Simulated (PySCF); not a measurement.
## Electronic structure of C$_{6}$H$_{13}$PSi$_{2}$ (SMILES C=CCC#C[SiH2]P[SiH2]C) in real space

Input file:

```
{"job": {"kind": "nmr", "xc": "PBE0", "basis": "pcSseg-1"}, "charge": 0, "multiplicity": 1}
C      4.230328     1.152553    -0.601665
C      4.537896     0.132739     0.175654
C      3.577457    -0.927880     0.639427
C      2.215322    -0.711397     0.199144
C      1.089612    -0.509519    -0.183981
Si    -0.657274    -0.211797    -0.689322
P     -1.951539    -0.836781     1.031532
Si    -3.754056     0.452496     0.747750
C     -4.704487    -0.191127    -0.763938
H      3.228776     1.297094    -0.971781
H      4.966794     1.880030    -0.897117
H      5.548964    -0.000271     0.539543
H      3.593753    -0.968353     1.735150
H      3.919040    -1.904054     0.274452
H     -0.794522     1.208685    -1.048489
H     -1.013676    -1.063341    -1.829808
H     -1.358403     0.000807     1.953534
H     -3.428490     1.875035     0.554925
H     -4.551472     0.321932     1.972128
H     -4.153843    -0.019030    -1.684956
H     -5.667173     0.301401    -0.855257
H     -4.883416    -1.259837    -0.683135
```

Command:

```sh
OMP_NUM_THREADS=1 python probes_run.py task.json out
```

Geometry: GFN2-xTB.

Computed with PBE0/pcSseg-1, SCF density, gas phase, non-relativistic (PySCF 2.14.0).

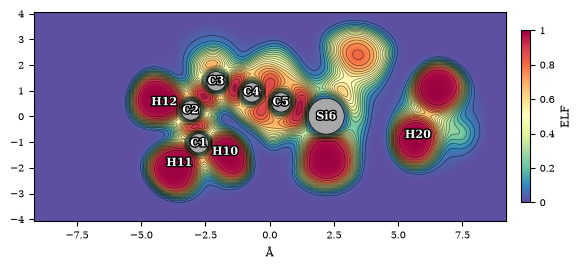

Figure 1. Electron localisation function on the plane of atoms C2, C3 and C4. Grey discs cover the atomic cores.

Q: What do the fields say about this system?

A:
- The plane passes through C, Si and H nuclei.
- C–C (1.21 Å): the ELF peaks at about 0.85 between the atoms (a multiple bond).
- C–Si (1.84 Å): the ELF peaks at about 0.95 between the atoms: a shared electron pair.
- C–H (1.08 Å): the ELF climbs to about 1 towards the hydrogen, as it does in any bond to H: an ordinary covalent bond to hydrogen.
- C–C (1.32 Å): the ELF peaks at about 0.90 between the atoms (a multiple bond).

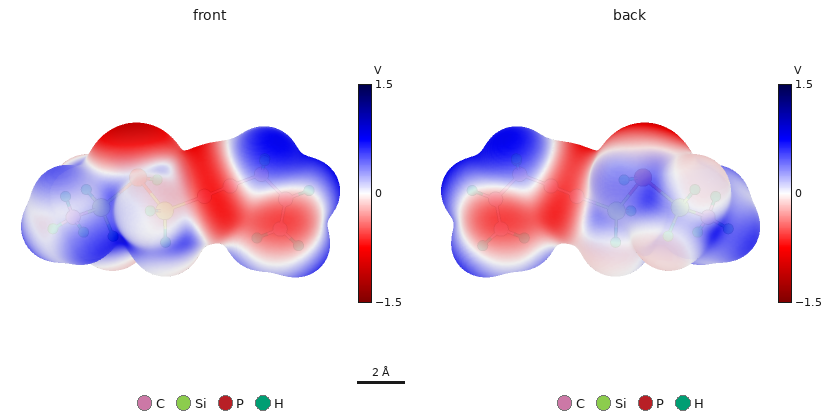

Figure 2. The electrostatic potential painted on the density surface at 0.001 e/bohr³, seen from the front and from behind; red is negative and blue positive.

Q: Where is the surface potential most negative and most positive?

A: The most negative region (about −1.0 V) lies over P7, the most positive (about +0.8 V) over the H and Si atoms.

Q: What dipole moment does the calculation give?

A: Its dipole moment is 0.92 D.

The PBE0/pcSseg-1 NMR shielding run behind this (22 atoms in its input) needed 2.1 min of wall time on one thread of Arm Neoverse N1, with a peak memory of 1.1 GiB. The host was shared with other jobs, which can slow a run.
